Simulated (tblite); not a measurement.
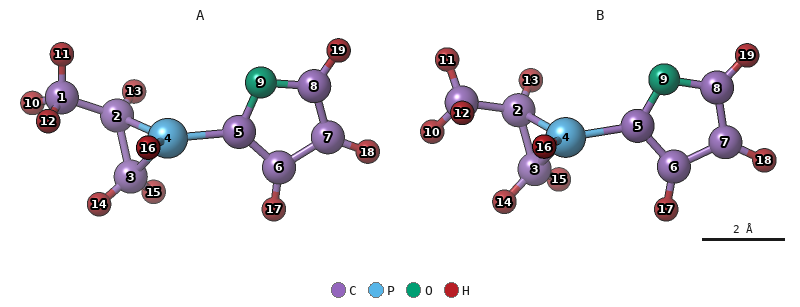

Two geometries of C7H10OP (charge +1), drawn at one scale. One is the start of a relaxation, the other its converged end. The picture is a ball-and-stick view, seen at a tilt.

Method: tblite 0.8.0, GFN2-xTB geometry optimisation, gas phase. 

**Which of the two is the end point?**

Structure A is the relaxed one. H10 moves most after the best rigid fit: 0.80 Å. By element the largest moves are H 0.80 Å, C 0.30 Å, O 0.14 Å, P 0.06 Å. Near-neighbour distances that change, for instance: C3–H14 1.125 → 1.083 Å, C1–H10 1.129 → 1.089 Å, C5–O9 1.324 → 1.356 Å, C1–H11 1.114 → 1.088 Å. Among the angles between lasting bonds that change: P4–C5–O9 127.5° → 116.1°, P4–C5–C6 123.0° → 133.5°, P4–C2–H13 122.5° → 114.0°. Groups turn about C1–C2 by about 35°. The energy falls by 10.4 kcal/mol in 91 geometry steps.

The GFN2-xTB geometry optimisation behind this (19 atoms in its input) took 0.73 s (wall time) on one thread of Arm Neoverse V1, with a peak memory of 0.18 GiB. The host was shared with other jobs, which can slow a run.
